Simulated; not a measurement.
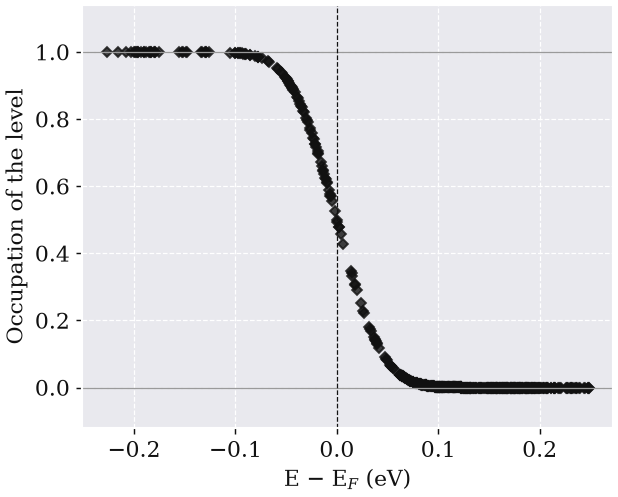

Occupations of the one-electron levels of the k mesh against their energy, from a run on ErH₂, space group Fm-3m, 3 atoms in the cell, with the program.

Q: Name the smearing function and its width.

A: Gaussian smearing with a width of 0.05 eV. The occupations stay between 0 and 1 and die off fast, as an error function; the slope at the Fermi level is 1/(√π × width).

Cost: the run behind this (3 atoms in its input) took 48 s (wall time) on 2 threads of Arm Neoverse V1, with a peak memory of 0.44 GiB. The host was shared, and the program was a development build.
